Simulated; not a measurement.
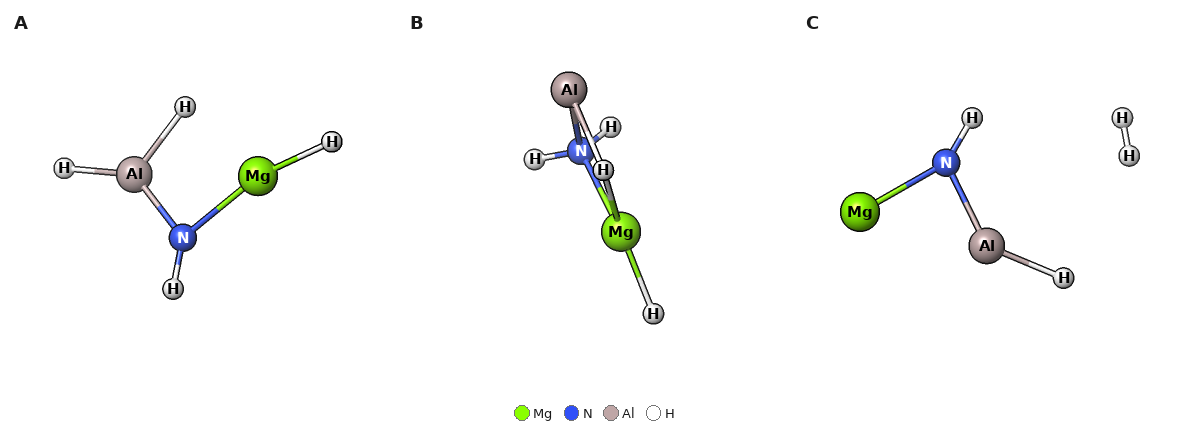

3 stationary structures of one formula. Geometries: PBE0-D4/def2-TZVP. Electronic energies: RHF-CCSD(T) (frozen core)/def2-TZVPP, without zero-point energy. No frequency run is at hand to confirm each as a minimum. Each is one conformer, not always the lowest.

**Rank them by energy, lowest first.**

A is lowest (Cs); B lies 48.1 kJ/mol above it, C lies 180.0 kJ/mol above it.

Run times: 3 timed runs behind this (CCSD(T)/def2-TZVPP; inputs of 7 atoms) took 28 to 32 s of wall time each, on 2 threads of Arm Neoverse V1. The hosts were shared, and the program was a development build.
